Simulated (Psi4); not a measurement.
# C3H5 (SMILES [CH2]C=C): levels of theory compared

Wanted: a comparison of 6 runs (UHF-D3M(BJ)/6-311+G*, UHF/def2-SVPD, UB3LYP/6-31G*, UM06-HF/6-311G*, ULRC-wPBEh/cc-pCVDZ) of C3H5. 

The results are computed with Psi4 1.11.

## (1) The molecule

C3H5 has 8 atoms, charge 0, and is taken as a doublet. SMILES: `[CH2]C=C`. Geometry: relaxed at PBE0-D4/def2-TZVP.

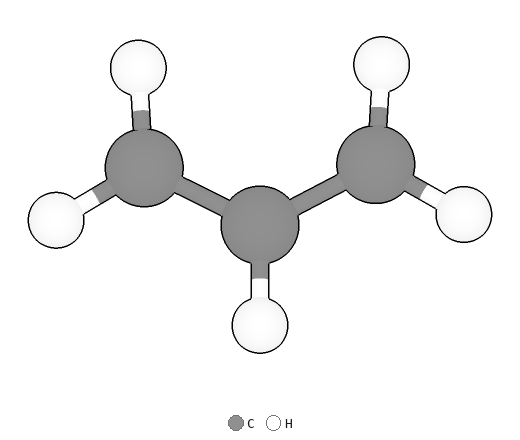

Viewed from a chosen angle; carbon grey, hydrogen white.

## (2) The energy at UHF-D3M(BJ)/6-311+G(d) (density fitting) (run 1)

input.in reads:

```
memory 1.6 GB

molecule {
  0 2
  C     -0.457100     0.959200    -0.623300
  C      0.342900     0.233000     0.231900
  C      0.220600    -1.119900     0.463300
  H     -1.255800     0.480900    -1.179400
  H     -0.314100     2.022300    -0.765500
  H      1.128300     0.766400     0.762900
  H     -0.544000    -1.703500    -0.037600
  H      0.879200    -1.638400     1.147600
  symmetry c1
}

set basis 6-311+G*
set reference uhf

e_tot, wfn = energy('hf-d3mbj2b', return_wfn=True)
print_variables()
```

On the command line:

```bash
$ psi4 -n 1 input.in input.out
```

input.out:

```text
Psi4 1.11 release

   => Loading Basis Set <=

    Name: 6-311+G*
    Role: ORBITAL
    Keyword: BASIS

   => HF-D3M(BJ): Empirical Dispersion <=

        s6 =       1.000000
        s8 =       0.713190
        a1 =       0.079541
        a2 =       3.627854

         ---------------------------------------------------------
                                   SCF
                              UHF Reference
                        1 Threads,   1525 MiB Core
         ---------------------------------------------------------

[... 99 lines left out ...]
                           Total Energy        Delta E     RMS |[F,P]|
[... 7 lines left out ...]
   @DF-UHF iter   6:  -116.55594333359770   -1.29187e-03   4.86679e-05 DIIS
[... 9 lines left out ...]
   @S^2 Expected:                7.500000000E-01
[... 50 lines left out ...]
    One-Electron Energy =                -284.6324693989023444
[... 51 lines left out ...]
  "SCF TOTAL ENERGY"                        =>    -116.555980694846
[... 2 lines left out ...]
  Array Variable Map:
  ----------------------------------------------------------------------------
  "CURRENT DIPOLE"                          =>       0.011272628181 ... 0.007643369312 1 by 3
  "SCF DIPOLE"                              =>       0.011272628181 ... 0.007643369312 1 by 3
  "SCF TOTAL ENERGIES"                      =>    -115.667961478864 ... -116.555980694846 1 by 11

    Psi4 run time: 0:00:02.72
```

Wall time 4.2 s (1 thread of Intel Xeon Platinum 8275CL at 3.00GHz (Skylake/Cascade Lake), shared host); peak memory 0.22 GiB.

## (3) A single-point energy at UHF/def2-SVPD (run 2)

input.dat reads:

```
memory 1600 mb

molecule m {
  0 2
  C     -0.457100     0.959200    -0.623300
  C      0.342900     0.233000     0.231900
  C      0.220600    -1.119900     0.463300
  H     -1.255800     0.480900    -1.179400
  H     -0.314100     2.022300    -0.765500
  H      1.128300     0.766400     0.762900
  H     -0.544000    -1.703500    -0.037600
  H      0.879200    -1.638400     1.147600
  symmetry c1
  no_reorient
  no_com
}

set basis def2-SVPD
set reference uhf
set puream true
set e_convergence 1e-09
set d_convergence 1e-08
set scf_type pk
set maxiter 200

result = energy("scf")
```

On the command line:

```bash
$ psi4 -n 1 input.dat output.dat
```

output.dat:

```text
Psi4 1.11 release

   => Loading Basis Set <=

    Name: DEF2-SVPD
    Role: ORBITAL
    Keyword: BASIS

         ---------------------------------------------------------
                                   SCF
                              UHF Reference
                        1 Threads,   1525 MiB Core
         ---------------------------------------------------------

  ==> Geometry <==

    Molecular point group: c1
    Full point group: C1

    Geometry (in Angstrom), charge = 0, multiplicity = 2:

[... 88 lines left out ...]
   @UHF iter   1:  -116.30026397674214   -7.22583e-01   3.16966e-03 DIIS/ADIIS
[... 5 lines left out ...]
   @UHF iter   7:  -116.38851919081657   -2.42696e-05   1.29113e-05 DIIS
[... 5 lines left out ...]
   @UHF iter  13:  -116.38852284102592   -7.43228e-12   5.38870e-09 DIIS
[... 8 lines left out ...]
   @S   Observed:                5.000000000E-01
[... 49 lines left out ...]
    Total Energy =                       -116.3885228410259174
[... 22 lines left out ...]
 L = 1.  Multiply by 2.5417464519 to convert [e a0] to [Debye]
 Dipole X            :         -0.9965952            1.0053343            0.0087391
 Dipole Y            :         -0.6771905            0.6831360            0.0059455
 Dipole Z            :         -0.6732411            0.6791676            0.0059265
 Magnitude           :                                                    0.0121179

 ------------------------------------------------------------------------------------

	total time  =          3 seconds =       0.05 minutes

    Psi4 run time: 0:00:03.12
```

It took 4.5 s on 1 thread of Intel Xeon Platinum 8275CL at 3.00GHz (Skylake/Cascade Lake), shared host; peak memory 0.38 GiB.

Runs 3 to 5 aren't shown in full; the table further down has their settings and results.

## (4) Energy and one-electron properties at ULRC-wPBEh/cc-pCVDZ (density fitting) (run 6)

c3h5.py reads:

```python
import psi4

psi4.set_memory(1600000000)
psi4.set_num_threads(1)
psi4.core.set_output_file('psi4.out', False)

m = psi4.geometry("""
0 2
C
C 1 1.377945
C 2 1.377985 1 124.75832
H 1 1.084408 2 120.89258 3 0.00173
H 1 1.082059 4 117.5994 2 -179.99698
H 2 1.08781 1 117.62684 5 -0.01372
H 3 1.084483 2 120.88742 6 179.99414
H 3 1.082064 7 117.60365 2 179.9877
units angstrom
""")

psi4.set_options({
    'basis': 'cc-pCVDZ',
    'reference': 'uks',
    'scf_type': 'df',
})

E, wfn = psi4.energy('lrc-wpbeh', return_wfn=True)
psi4.oeprop(wfn, 'QUADRUPOLE', 'WIBERG_LOWDIN_INDICES', 'MULTIPOLE(3)', 'MAYER_INDICES')
print('E =', round(E, 9))
for k, v in sorted(psi4.core.scalar_variables().items()):
    print(f'{k:45s} {v:18.10f}')
```

On the command line:

```bash
$ python c3h5.py
```

psi4.out:

```text
=> Loading Basis Set <=

    Name: CC-PCVDZ
    Role: ORBITAL
    Keyword: BASIS

         ---------------------------------------------------------
                                   SCF
                              UKS Reference
                        1 Threads,   1525 MiB Core
         ---------------------------------------------------------

  ==> Geometry <==

    Molecular point group: c1
    Full point group: C1

    Geometry (in Angstrom), charge = 0, multiplicity = 2:

[... 149 lines left out ...]
   @DF-UKS iter   1:  -117.01327634388549   -6.00258e-01   5.93237e-03 DIIS/ADIIS
[... 7 lines left out ...]
   @DF-UKS iter   9:  -117.14171156461732   -1.32726e-08   4.01620e-07 DIIS
[... 56 lines left out ...]
  @DF-UKS Final Energy:  -117.14171156461732
[... 33 lines left out ...]
 Dipole X            :          0.0000279           -0.0000429           -0.0000150
[... 48 lines left out ...]
 Dipole Z            :          0.1605904           -0.1498156            0.0107747
[... 134 lines left out ...]
                 6                   7                   8

    1     0.03744959119820     0.00496136900530     0.00598812142938
    2     0.46432336997142     0.03536902836818     0.03759729204660
    3     0.03745070480425     0.47538665753369     0.47657530717383
[... 4 lines of this table left out ...]
    8     0.00238425835170     0.01877478190474     0.00000000000000

  Atomic Valences:

 #  #
 Irrep: 1
      1:    3.913446662102046
      2:    4.456010950911690
      3:    3.913353720077824
      4:    1.115318230853235
      5:    1.113626302133127
      6:    1.106169946831694
      7:    1.115289126278257
      8:    1.113625495317505
```

The script printed:

```text
E = -117.141711565
CURRENT ENERGY                                   -117.1417115646
CURRENT REFERENCE ENERGY                         -117.1417115646
DD SOLVATION ENERGY                                 0.0000000000
DFT FUNCTIONAL TOTAL ENERGY                      -117.1417115646
DFT TOTAL ENERGY                                 -117.1417115646
DFT VV10 ENERGY                                     0.0000000000
DFT XC ENERGY                                     -12.5315675486
GRID ELECTRONS ALPHA                               11.9999977475
GRID ELECTRONS BETA                                10.9999959017
GRID ELECTRONS TOTAL                               22.9999936492
NUCLEAR REPULSION ENERGY                           65.1475934099
ONE-ELECTRON ENERGY                              -285.0158142289
PCM POLARIZATION ENERGY                             0.0000000000
PE ENERGY                                           0.0000000000
SCF ITERATION ENERGY                             -117.1417115646
SCF ITERATIONS                                      9.0000000000
SCF TOTAL ENERGY                                 -117.1417115646
TWO-ELECTRON ENERGY                               115.2580768030
XC GRID RADIAL POINTS                              75.0000000000
XC GRID SPHERICAL POINTS                          302.0000000000
XC GRID TOTAL POINTS                           172646.0000000000
```

Wall time 11 s (1 thread of Intel Xeon Platinum 8275CL at 3.00GHz (Skylake/Cascade Lake), shared host); peak memory 0.59 GiB.

## (5) The series

```
run                                    level  integrals  integral approximation  SCF convergence threshold  energy (Eh)  dipole moment (D)  HOMO energy (eV)  LUMO energy (eV)  wall time
  1   UHF-D3M(BJ)/6-311+G* (density fitting)         df       program's default                          –  -116.555981               0.04             -9.11              2.01      4.2 s
  2                            UHF/def2-SVPD         pk                    none                      1e-09  -116.388523               0.03             -9.17              2.63      4.5 s
  3      UB3LYP/6-31G* (Cartesian functions)         pk                    none                      1e-09  -117.260178               0.08             -5.23             -1.83       20 s
  4  UM06-HF/6-311G* (ZORA, density fitting)         df       program's default                          –  -117.300228               0.01             -8.11              0.48       32 s
  5        UM06-HF/6-311G* (density fitting)         df       program's default                          –  -117.231879               0.01             -8.12              0.48       13 s
  6    ULRC-wPBEh/cc-pCVDZ (density fitting)         df       program's default                          –  -117.141712               0.06             -7.62             -0.03       11 s
```

## (6) Summary of results

```
                                 quantity          value
                      run 6: total energy  -117.14171 Eh
                     run 6: dipole moment         0.06 D
run 6: HOMO energy (highest over α and β)       -7.62 eV
 run 6: LUMO energy (lowest over α and β)       -0.03 eV
                              run 6: ⟨S²⟩          0.796
```

The dipole moment runs from 0.01 D (UM06-HF/6-311G*) to 0.08 D (UB3LYP/6-31G*). Basis or surroundings differ between these two runs. Totals of different functionals can't be ranked against each other. Spin contamination: run 1 ⟨S²⟩ = 0.95, run 2 ⟨S²⟩ = 0.95. All runs together took 85 s, the longest 32 s.
